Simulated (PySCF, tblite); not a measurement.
**C₅H₉F₃SeSi: geometry, infrared bands and NMR shifts**

Wanted: the infrared bands and NMR shifts of C₅H₉F₃SeSi (`FC(F)(F)C[Se][SiH2]C1CC1`), by calculation.

Computed with tblite 0.8.0 and PySCF 2.14.0, with density-fitted response routines of our own, on a single molecule in the gas phase. Atoms are numbered from 0 throughout.

## 1. The molecule as given

19 atoms, charge 0, multiplicity 1; geometry from: force field or distance geometry start.

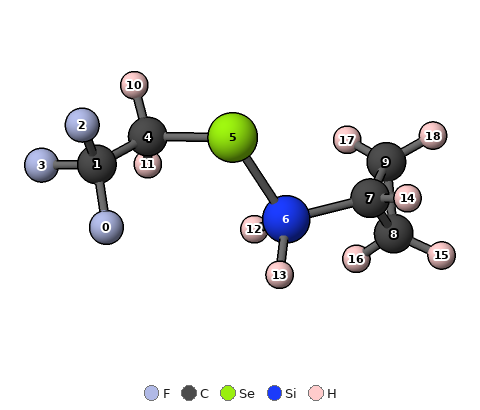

As it starts; fluorine light blue, carbon dark grey, selenium green, silicon blue, hydrogen pink, atoms numbered.

## 2. Relaxing the molecule with GFN2-xTB

Job settings and geometry (Å):

```
{"job": {"kind": "relax", "xc": "GFN2-xTB", "basis": "xTB"}, "charge": 0, "multiplicity": 1}
F      3.427700    -0.965900    -1.334600
C      3.711700    -0.123000    -0.290700
F      4.512300     0.948000    -0.625800
F      4.481900    -0.899600     0.586900
C      2.517400     0.285400     0.522700
Se     1.172800     1.242700    -0.504600
Si    -0.506000    -0.254400    -0.873800
C     -2.186500     0.497100    -0.671700
C     -3.208200    -0.532000    -0.183600
C     -2.817000     0.632200     0.684700
H      2.898200     0.986000     1.308400
H      2.079100    -0.633200     0.963300
H     -0.402300    -1.272400     0.211800
H     -0.260100    -0.827800    -2.193400
H     -2.613900     1.139200    -1.485200
H     -4.177300    -0.534900    -0.706300
H     -2.796600    -1.504800     0.169500
H     -2.204300     0.448400     1.599100
H     -3.638600     1.378200     0.831000
```

On the command line:

```console
OMP_NUM_THREADS=1 python probes_run.py task.json out
```

This one command runs all jobs of the session in turn.

Standard output:

```text
step      E/eV     max force
  0    -935.60146    1.996
  1    -935.84482    1.167
  2    -935.96234    0.805
  3    -935.99410    0.538
  4    -936.02175    0.354
  5    -936.03486    0.333
  6    -936.05256    0.371
  7    -936.06328    0.325
  8    -936.07375    0.241
  9    -936.08199    0.272
 10    -936.08906    0.191
 11    -936.09420    0.162
 12    -936.09882    0.161
 13    -936.10410    0.201
 14    -936.10969    0.199
 15    -936.11429    0.178
 16    -936.11761    0.117
 17    -936.12039    0.136
 18    -936.12332    0.183
 19    -936.12646    0.212
 20    -936.12922    0.140
 21    -936.13134    0.116
 22    -936.13326    0.160
 23    -936.13550    0.174
 24    -936.13782    0.140
 25    -936.13981    0.109
 26    -936.14152    0.118
 27    -936.14342    0.135
 28    -936.14603    0.175
 29    -936.14961    0.173
 30    -936.15347    0.166
 31    -936.15644    0.127
 32    -936.15838    0.114
 33    -936.15991    0.101
 34    -936.16155    0.100
 35    -936.16333    0.103
 36    -936.16496    0.096
 37    -936.16625    0.098
 38    -936.16739    0.097
 39    -936.16864    0.092
 40    -936.17008    0.106
 41    -936.17157    0.113
 42    -936.17309    0.088
 43    -936.17473    0.120
 44    -936.17639    0.113
 45    -936.17757    0.069
 46    -936.17823    0.053
 47    -936.17872    0.047
 48    -936.17927    0.055
 49    -936.17992    0.061
 50    -936.18054    0.054
 51    -936.18105    0.050
 52    -936.18151    0.044
 53    -936.18197    0.048
 54    -936.18241    0.052
 55    -936.18277    0.048
 56    -936.18310    0.048
 57    -936.18353    0.051
 58    -936.18418    0.077
 59    -936.18496    0.076
 60    -936.18573    0.071
 61    -936.18650    0.068
 62    -936.18739    0.079
 63    -936.18855    0.097
 64    -936.19007    0.114
 65    -936.19181    0.106
 66    -936.19343    0.084
 67    -936.19450    0.081
 68    -936.19509    0.085
 69    -936.19572    0.061
 70    -936.19634    0.054
 71    -936.19681    0.065
 72    -936.19739    0.074
 73    -936.19803    0.083
 74    -936.19878    0.075
 75    -936.19944    0.050
 76    -936.19993    0.047
 77    -936.20029    0.042
 78    -936.20063    0.048
 79    -936.20106    0.057
 80    -936.20163    0.055
 81    -936.20227    0.067
 82    -936.20283    0.058
 83    -936.20329    0.044
 84    -936.20369    0.044
 85    -936.20403    0.041
 86    -936.20432    0.087
 87    -936.20461    0.051
 88    -936.20501    0.031
 89    -936.20524    0.033
 90    -936.20559    0.041
 91    -936.20583    0.036
 92    -936.20602    0.030
 93    -936.20616    0.032
 94    -936.20631    0.031
 95    -936.20648    0.029
 96    -936.20670    0.034
 97    -936.20700    0.037
 98    -936.20737    0.042
 99    -936.20773    0.041
100    -936.20800    0.033
101    -936.20817    0.024
102    -936.20831    0.025
103    -936.20847    0.028
104    -936.20864    0.027
105    -936.20880    0.032
106    -936.20893    0.030
107    -936.20903    0.023
108    -936.20912    0.019
109    -936.20923    0.027
110    -936.20933    0.027
111    -936.20942    0.019
112    -936.20950    0.021
113    -936.20959    0.020
114    -936.20968    0.028
115    -936.20982    0.033
116    -936.21000    0.029
117    -936.21022    0.036
118    -936.21047    0.041
119    -936.21077    0.049
120    -936.21126    0.063
121    -936.21208    0.074
122    -936.21318    0.093
123    -936.21427    0.075
124    -936.21468    0.092
125    -936.21488    0.142
126    -936.21579    0.046
127    -936.21620    0.043
128    -936.21804    0.092
129    -936.21874    0.062
130    -936.21938    0.061
131    -936.22026    0.092
132    -936.22102    0.043
133    -936.22147    0.039
134    -936.22198    0.040
135    -936.22217    0.037
136    -936.22250    0.028
137    -936.22282    0.033
138    -936.22298    0.030
139    -936.22314    0.035
140    -936.22334    0.034
141    -936.22357    0.037
142    -936.22383    0.031
143    -936.22406    0.043
144    -936.22430    0.039
145    -936.22456    0.058
146    -936.22499    0.054
147    -936.22567    0.048
148    -936.22615    0.059
149    -936.22564    0.113
150    -936.22679    0.057
151    -936.22711    0.039
152    -936.22779    0.062
153    -936.22818    0.045
154    -936.22853    0.051
155    -936.22876    0.043
156    -936.22899    0.028
157    -936.22914    0.022
158    -936.22923    0.026
159    -936.22925    0.047
160    -936.22940    0.042
161    -936.22950    0.034
162    -936.22965    0.019
163    -936.22975    0.024
164    -936.22984    0.025
165    -936.22996    0.024
166    -936.23012    0.022
167    -936.23028    0.028
168    -936.23023    0.070
169    -936.23065    0.064
170    -936.23087    0.049
171    -936.23121    0.026
172    -936.23145    0.034
173    -936.23157    0.025
174    -936.23175    0.027
175    -936.23201    0.033
176    -936.23215    0.031
177    -936.23228    0.031
178    -936.23247    0.042
179    -936.23260    0.037
180    -936.23277    0.034
181    -936.23294    0.027
182    -936.23313    0.025
183    -936.23326    0.029
184    -936.23325    0.030
185    -936.23337    0.027
186    -936.23341    0.016
187    -936.23345    0.011
188    -936.23348    0.008
```

Along the way: (not every step is listed)

| step | energy from step 0 (eV) | largest force (eV/Å) |
| --- | --- | --- |
| 0 | 0.0000 | 1.9964 |
| 1 | -0.2434 | 1.1669 |
| 2 | -0.3609 | 0.8050 |
| 3 | -0.3926 | 0.5380 |
| 4 | -0.4203 | 0.3537 |
| 5 | -0.4334 | 0.3329 |
| 6 | -0.4511 | 0.3709 |
| 7 | -0.4618 | 0.3245 |
| 8 | -0.4723 | 0.2408 |
| 25 | -0.5384 | 0.1088 |
| 42 | -0.5716 | 0.0883 |
| 59 | -0.5835 | 0.0764 |
| 76 | -0.5985 | 0.0470 |
| 93 | -0.6047 | 0.0318 |
| 110 | -0.6079 | 0.0274 |
| 127 | -0.6147 | 0.0434 |
| 144 | -0.6228 | 0.0391 |
| 161 | -0.6280 | 0.0342 |
| 178 | -0.6310 | 0.0424 |
| 183 | -0.6318 | 0.0287 |
| 184 | -0.6318 | 0.0298 |
| 185 | -0.6319 | 0.0269 |
| 186 | -0.6320 | 0.0156 |
| 187 | -0.6320 | 0.0106 |
| 188 | -0.6320 | 0.0081 |

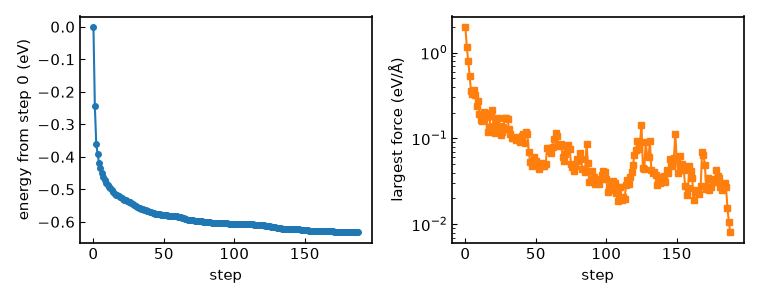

Energy and force, step by step.

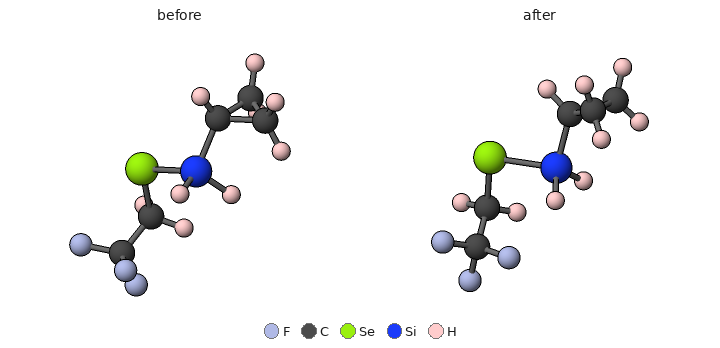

Before and after, at one scale.

Distances of close pairs at the start and the end, largest changes first:

| bond | before (Å) | after (Å) | change (Å) |
| --- | --- | --- | --- |
| C1–F3 | 1.402 | 1.346 | -0.056 |
| C1–F2 | 1.379 | 1.335 | -0.044 |
| C9–H18 | 1.119 | 1.080 | -0.040 |
| C9–H17 | 1.116 | 1.079 | -0.037 |
| C7–H14 | 1.121 | 1.086 | -0.035 |
| C8–H16 | 1.114 | 1.079 | -0.034 |
| C4–H10 | 1.119 | 1.091 | -0.029 |
| F0–C1 | 1.371 | 1.344 | -0.027 |

The end geometry stands in the next job.

## 3. Harmonic vibrations with GFN2-xTB

Job settings and geometry (Å):

```
{"job": {"kind": "ir", "xc": "GFN2-xTB", "basis": "xTB"}, "charge": 0, "multiplicity": 1}
F      2.640325    -1.428528    -0.696327
C      3.402800    -0.337793    -0.507432
F      3.621950     0.190458    -1.713461
F      4.590596    -0.788582    -0.063160
C      2.781287     0.638450     0.453552
Se     1.174227     1.447235    -0.321308
Si    -0.314212    -0.284650    -0.003433
C     -1.986882     0.547151    -0.195283
C     -3.099387    -0.173365    -0.908449
C     -3.172135     0.017582     0.565357
H      3.494865     1.441290     0.643764
H      2.536025     0.123655     1.383003
H     -0.057872    -0.783248     1.353807
H     -0.090064    -1.346221    -0.984097
H     -1.961185     1.623580    -0.335238
H     -3.759134     0.404708    -1.537993
H     -2.904131    -1.166300    -1.284138
H     -3.024467    -0.844273     1.197818
H     -3.882410     0.728101     0.960720
```

Standard output:

```text
mode    cm-1     km/mol
  1      12.3      1.03
  2      16.7      0.43
  3      26.8      0.14
  4      55.7      0.55
  5      89.2      3.35
  6     117.2      2.96
  7     143.5      0.61
  8     234.5      1.89
  9     245.5      1.23
 10     284.8      6.14
 11     331.5      2.45
 12     388.9     40.08
 13     462.9      5.23
 14     467.6     66.24
 15     473.1      4.74
 16     556.7      4.85
 17     567.6     53.49
 18     647.4      3.86
 19     683.4     46.27
 20     697.0    512.79
 21     769.9    207.67
 22     808.6      1.89
 23     809.0      4.09
 24     823.3     13.36
 25     844.2      8.78
 26     951.3      0.26
 27     990.4    182.57
 28    1001.1     47.36
 29    1026.9     12.48
 30    1034.4    297.01
 31    1071.8      0.61
 32    1075.2      0.15
 33    1098.2      0.10
 34    1156.8      0.22
 35    1161.0    114.84
 36    1172.7     93.29
 37    1206.3    130.54
 38    1235.3      1.93
 39    1344.2     21.91
 40    1393.1     12.22
 41    1445.8      0.34
 42    1488.0      3.80
 43    2208.9    246.29
 44    2266.0    186.96
 45    2979.3      3.62
 46    2988.9      0.30
 47    3012.2     27.42
 48    3087.1      8.35
 49    3087.5     15.86
 50    3090.2     22.45
 51    3106.9     48.62
```

Which atoms move in the most intense modes:

| cm⁻¹ | km/mol | atoms |
| --- | --- | --- |
| 697 | 512.8 | H13 37 %, H12 34 %, Si6 19 % |
| 770 | 207.7 | H13 47 %, H12 46 % |
| 990 | 182.6 | C1 31 %, H11 25 %, H10 23 %, F0 11 % |
| 1034 | 297.0 | C1 64 %, F3 20 % |
| 1161 | 114.8 | C1 43 %, H10 34 %, H11 13 % |
| 1206 | 130.5 | C1 40 %, C4 26 %, H10 17 %, H11 11 % |
| 2209 | 246.3 | H12 96 % |
| 2266 | 187.0 | H13 96 % |

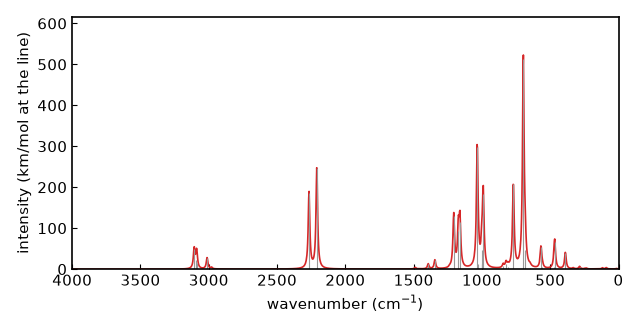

The infrared spectrum from these modes, unscaled. Lines are broadened to a width of 14 cm⁻¹ (Lorentzian).

## 4. Shielding tensors: PBE0/pcSseg-1

Same as in step 3 but for these lines:

```diff
@@ -1,2 +1,2 @@
-{"job": {"kind": "ir", "xc": "GFN2-xTB", "basis": "xTB"}, "charge": 0, "multiplicity": 1}
+{"job": {"kind": "nmr", "xc": "PBE0", "basis": "pcSseg-1"}, "charge": 0, "multiplicity": 1}
 F      2.640325    -1.428528    -0.696327
```

With the program's defaults for keys left out, this is: GIAO PBE0/pcSseg-1 NMR shielding, non-relativistic, gas phase.

Standard output:

```text
coarse grid: 77792 points
cycle   1  E = -3185.1460754501  dE =  4.023e-01  |g| = 1.105e+00  |ddm| = 4.012e+00
cycle   2  E = -3185.0168279711  dE =  1.292e-01  |g| = 1.363e+00  |ddm| = 1.179e+00
cycle   3  E = -3185.2960766768  dE = -2.792e-01  |g| = 1.806e-01  |ddm| = 7.627e-01
cycle   4  E = -3185.3001962481  dE = -4.120e-03  |g| = 5.623e-02  |ddm| = 1.233e-01
cycle   5  E = -3185.3007047598  dE = -5.085e-04  |g| = 1.544e-02  |ddm| = 5.361e-02
cycle   6  E = -3185.3007692190  dE = -6.446e-05  |g| = 2.495e-03  |ddm| = 1.821e-02
cycle   7  E = -3185.3007706385  dE = -1.420e-06  |g| = 9.013e-04  |ddm| = 3.478e-03
final grid: 164200 points
cycle   8  E = -3185.3008411912  dE =  4.890e-08  |g| = 1.173e-03  |ddm| = 2.359e-03
cycle   9  E = -3185.3008409276  dE =  2.636e-07  |g| = 1.603e-03  |ddm| = 2.281e-03
cycle  10  E = -3185.3008414889  dE = -5.613e-07  |g| = 9.784e-05  |ddm| = 1.324e-03
cycle  11  E = -3185.3008414908  dE = -1.891e-09  |g| = 1.483e-05  |ddm| = 8.912e-05
cycle  12  E = -3185.3008414908  dE = -4.184e-11  |g| = 4.237e-06  |ddm| = 1.513e-05
converged SCF energy = -3185.3008414908

GIAO shielding tensors (ppm)
atom      isotropic    diamagn.    paramagn.     s11        s22        s33       span
  0 F      253.142     479.774    -226.632    174.311    245.120    339.994    165.683
  1 C       51.099     243.202    -192.103     43.814     50.639     58.844     15.030
  2 F      252.447     473.265    -220.818    171.633    251.562    334.145    162.512
  3 F      249.388     465.903    -216.514    158.370    248.444    341.350    182.980
  4 C      151.569     252.034    -100.465    131.914    152.603    170.190     38.276
  5 Se    1990.029    3003.357   -1013.328   1621.522   1760.974   2587.589    966.066
  6 Si     355.328     881.095    -525.766    317.334    336.814    411.838     94.504
  7 C      192.523     250.900     -58.377    171.218    175.616    230.736     59.518
  8 C      178.877     253.838     -74.961    149.823    175.028    211.779     61.956
  9 C      179.509     253.533     -74.023    150.875    176.332    211.321     60.446
 10 H       28.738      28.471       0.267     22.114     27.469     36.632     14.518
 11 H       28.782      31.360      -2.578     22.888     28.014     35.445     12.557
 12 H       26.810      31.448      -4.638     22.364     26.652     31.414      9.050
 13 H       26.742      31.095      -4.354     21.258     27.860     31.107      9.849
 14 H       31.881      32.287      -0.406     23.095     31.413     41.136     18.041
 15 H       30.801      29.709       1.092     24.990     26.281     41.132     16.142
 16 H       31.315      31.274       0.041     25.218     28.717     40.009     14.791
 17 H       31.321      31.233       0.087     25.136     28.773     40.054     14.918
 18 H       30.739      29.629       1.110     24.885     26.234     41.097     16.213
```

Wall time 2.2 min (1 thread of Arm Neoverse N1, shared host); peak memory 1.1 GiB.

Shifts follow as δ = σ(reference) − σ, with reference shieldings (ppm) from runs at the same level and on the same kind of geometry: ¹H TMS 31.72, ¹³C TMS 186.9, ²⁹Si TMS 349.2, ¹⁹F CFCl3 170.9, ⁷⁷Se Me2Se 1758. The references are single molecules in the gas phase, so shifts against H2O, NH3, PH3, H3PO4 or CFCl3 are not on the usual liquid scales and can be off by tens of ppm. Atoms listed in one row are averaged.

| atoms | environment | σ (ppm) | δ (ppm) |
| --- | --- | --- | --- |
| C1 | CF3 carbon | 51.1 | 135.8 |
| C4 | sp3 CH2 bonded to Se | 151.6 | 35.4 |
| C8, C9 | three-membered-ring carbon | 179.2 | 7.7 |
| C7 | three-membered-ring carbon | 192.5 | -5.6 |
| H12, H13 | hydrogen on a silicon bonded to C, Se | 26.78 | 4.94 |
| H10, H11 | hydrogen on an sp3 CH2 bonded to Se | 28.76 | 2.96 |
| H15, H18 | hydrogen on a three-membered-ring carbon | 30.77 | 0.95 |
| H16, H17 | hydrogen on a three-membered-ring carbon | 31.32 | 0.40 |
| H14 | hydrogen on a three-membered-ring carbon | 31.88 | -0.16 |
| F0, F2, F3 | fluorine of a CF3 group | 251.7 | -80.7 |
| Se5 | selenium bonded to C, Si | 1990 | -232 |
| Si6 | silicon bonded to C, Se, 2 H | 355.3 | -6.2 |

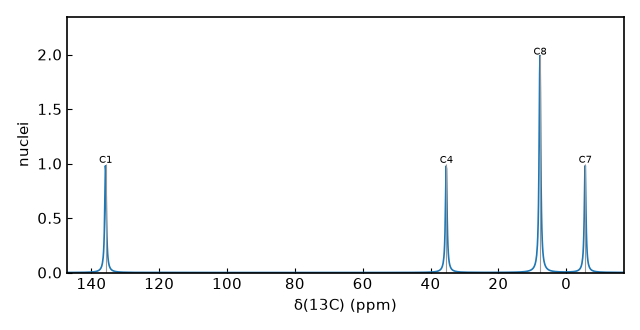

¹³C lines at the computed shifts, without couplings. Lines are broadened to a width of 0.57 ppm (Lorentzian).

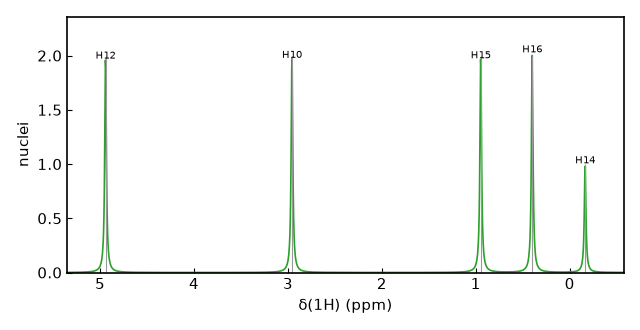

¹H lines at the computed shifts, without couplings. Lines are broadened to a width of 0.02 ppm (Lorentzian).

The run also stored atomic charges by several schemes (e):

| atoms | Mulliken | IAO | Hirshfeld | ESP fit |
| --- | --- | --- | --- | --- |
| F0, F2, F3 | -0.27 | -0.28 | -0.09 | -0.24 |
| C1 | 0.80 | 0.81 | 0.25 | 0.78 |
| C4 | -0.36 | -0.42 | -0.11 | -0.46 |
| Se5 | -0.34 | -0.09 | -0.05 | -0.19 |
| Si6 | 0.74 | 0.65 | 0.29 | 0.15 |
| C7 | -0.56 | -0.42 | -0.13 | -0.22 |
| C8, C9 | -0.20 | -0.28 | -0.08 | -0.30 |

IAO charges:

F0 -0.29; C1 0.81; F2 -0.28; F3 -0.29; C4 -0.42; Se5 -0.09; Si6 0.65; C7 -0.42; C8 -0.28; C9 -0.28; H10 0.19; H11 0.18; H12 -0.13; H13 -0.12; H14 0.16; H15 0.15; H16 0.15; H17 0.14; H18 0.15

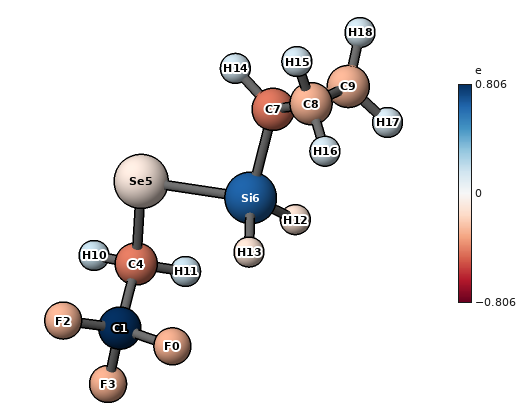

IAO charges, as colours on the atoms.

Mayer bond orders: F0–C1 0.99, C1–F2 1.02, C1–F3 1.00, C1–C4 0.97, C4–Se5 1.04, Se5–Si6 0.90, Si6–C7 0.86, C7–C8 0.95, C8–C9 0.98, C9–C7 0.96.

Ring of atoms C7, C8, C9: NICS(0) -45.2, NICS(1) -8.4, NICS(1)zz -22.8 ppm (means of both faces).

In rings of three or four atoms NICS is ruled by the nearby σ bonds, so it says little on aromaticity.

The fields below are evaluated on a grid from the run's orbitals.

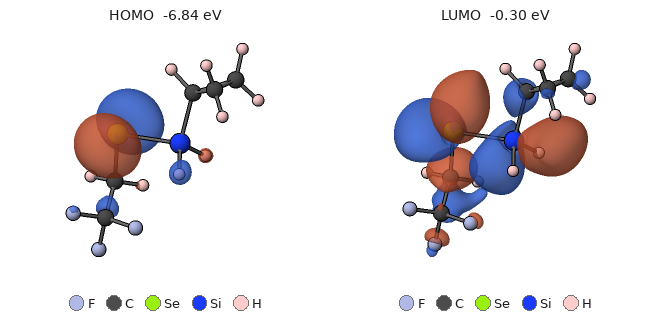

Frontier orbitals at PBE0/pcSseg-1; each surface holds 70 % of the orbital's density, blue and red mark the sign.

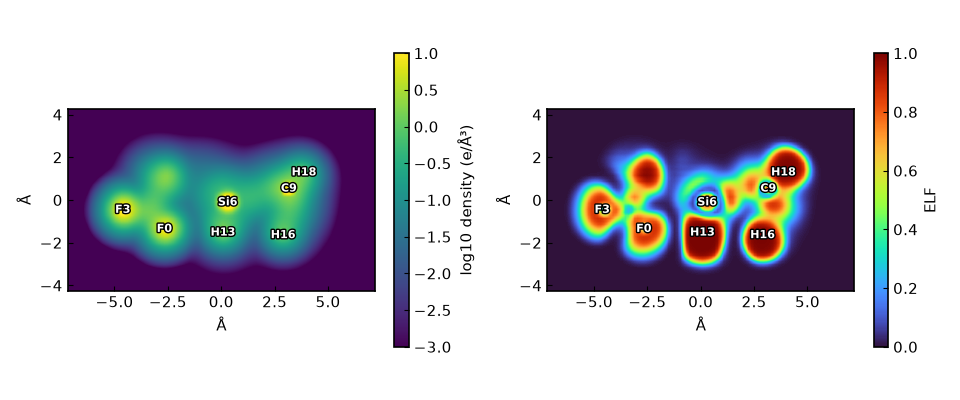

Density (left) and ELF (right) in a plane through or near 7 of the atoms.

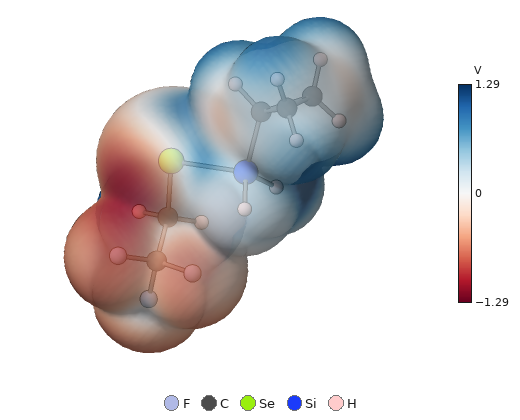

The potential that a unit positive charge feels on the 0.002 e/bohr³ surface, from -0.90 V near F2 to 1.29 V near H17.

## 5. What came out

| quantity | value |
| --- | --- |
| strongest single infrared mode (GFN2-xTB) | 697 cm⁻¹, 513 km/mol |
| zero-point energy (GFN2-xTB) | 80.4 kcal/mol |
| ¹³C shifts against TMS (PBE0/pcSseg-1, means over atoms taken as alike) | 135.8, 35.4, 7.7, -5.6 ppm |
| ¹H shifts against TMS (PBE0/pcSseg-1, means over atoms taken as alike) | 4.94, 2.96, 0.95, 0.40, -0.16 ppm |
| ¹⁹F shifts against CFCl3 (PBE0/pcSseg-1, means over atoms taken as alike) | -80.7 ppm |
| ⁷⁷Se shifts against Me2Se (PBE0/pcSseg-1) | -232 ppm |
| ²⁹Si shifts against TMS (PBE0/pcSseg-1) | -6.2 ppm |
| surface potential, least and greatest | -0.90 V and 1.29 V |

The optimisation took 188 steps and gained 0.632 eV; among the close pairs (by a distance rule), C1–F3 changed most, from 1.402 to 1.346 Å. No mode is imaginary among the 51: a minimum at this level. The strongest single mode, at 697 cm⁻¹, moves mainly H13 and H12. GFN2-xTB is a fitted tight-binding method: band positions and strengths are rough. Its intensities can rank the bands wrongly. At PBE0/pcSseg-1: Shielding is most anisotropic at Se5 (span 966 ppm, paramagnetic term -1013 ppm). By nearest atom (PBE0/pcSseg-1), the HOMO sits on Se5 80 % and the LUMO on Se5 32 %; Si6 14 %. Spin-orbit coupling is left out, which matters for shieldings and couplings at and beside the heavy atoms.
